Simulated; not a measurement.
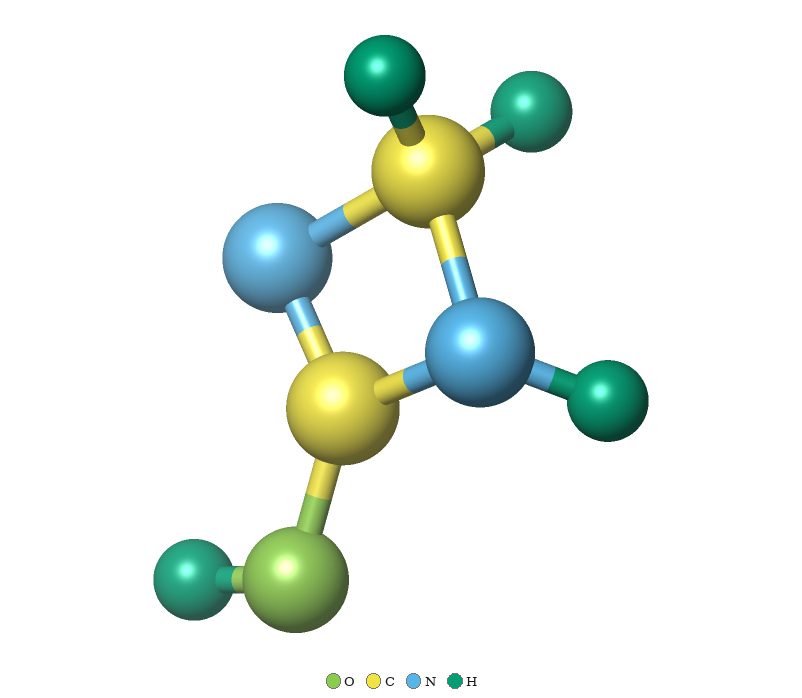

Starting geometry of the run.

The calculation was set up as follows.

```yaml
crystal:
  periodic: [false, false, false]
  atoms:
    - {symbol: O, position_ang: [-0.604275, 1.915404, -0.170001]}
    - {symbol: C, position_ang: [-0.140574, 0.677208, -0.173962]}
    - {symbol: N, position_ang: [0.126389, -0.137582, -1.131914]}
    - {symbol: C, position_ang: [0.448231, -1.099033, -0.057042]}
    - {symbol: N, position_ang: [0.235786, -0.026970, 0.955489]}
    - {symbol: H, position_ang: [-0.756945, 2.170744, -1.088745]}
    - {symbol: H, position_ang: [1.475354, -1.467117, -0.075184]}
    - {symbol: H, position_ang: [-0.266427, -1.921313, 0.016363]}
    - {symbol: H, position_ang: [-0.429138, -0.157541, 1.707794]}
basis:
  gaussian: {orbitals: "6-31G*"}
hamiltonian: {xc: {name: revPBE}}
md: {timestep: 0.5 fs, n_steps: 30, ensemble: nvt_langevin, temperature: 1000, initial_velocities: maxwell_boltzmann, friction: 0.01, seed: 130}
```

Command:

```sh
dft run in.yaml --threads 2 --pin off --events-out ev --progress --plain --max-ram 4352MiB
```

What the program printed (its end):

```
mean field -7162.05920603 eV, -263.2008212034 hartree, gradient 2.5e-5 eV, S^2 0.000000; 1 other end points of the search recorded, 0 dependent functions left out
the calculation of the forces begins
reference -7162.05923145 eV, -263.2008221375 hartree; 19, 19 occupied and 64, 64 virtual orbitals, 997 factors
md step    30: t =    15.00 fs  T =   638.3 K  F+E_penalty+E_count = -7162.05920603 eV  E_kin = 0.742510 eV  (52 SCF iters)
Total energy: -7162.05923145 eV, -263.2008221375 hartree
Atom 0 at    -0.582069     1.956621    -0.197523 Å, force     0.370692    -1.424593    -0.692835 eV/Å
Atom 1 at    -0.119413     0.633195    -0.216355 Å, force     0.303156     3.142749     1.884912 eV/Å
Atom 2 at     0.263479    -0.151126    -1.176343 Å, force    -0.804054    -1.503427     0.466398 eV/Å
Atom 3 at     0.279741    -1.163083    -0.031118 Å, force    -0.026292    -1.413469     0.996794 eV/Å
Atom 4 at     0.188747    -0.004273     0.990955 Å, force    -0.413587     0.745125    -0.770031 eV/Å
Atom 5 at    -0.766965     2.148961    -1.147535 Å, force     0.028080     0.144628     0.175255 eV/Å
Atom 6 at     1.193962    -1.812699     0.113191 Å, force    -0.432505     0.675733    -0.322459 eV/Å
Atom 7 at    -0.648667    -1.828146     0.052628 Å, force     0.885234     0.731283    -0.405078 eV/Å
Atom 8 at    -0.267697     0.239337     1.919219 Å, force     0.089276    -1.098030    -1.332955 eV/Å
Dipole moment:    -0.299174    -0.050359     0.293174 e Å
```

Self-consistency was reached.

Run time: the run behind this (9 atoms in its input) took 45 s of wall time on 2 threads of Arm Neoverse V1. The host was shared with other jobs. The program was a development build.
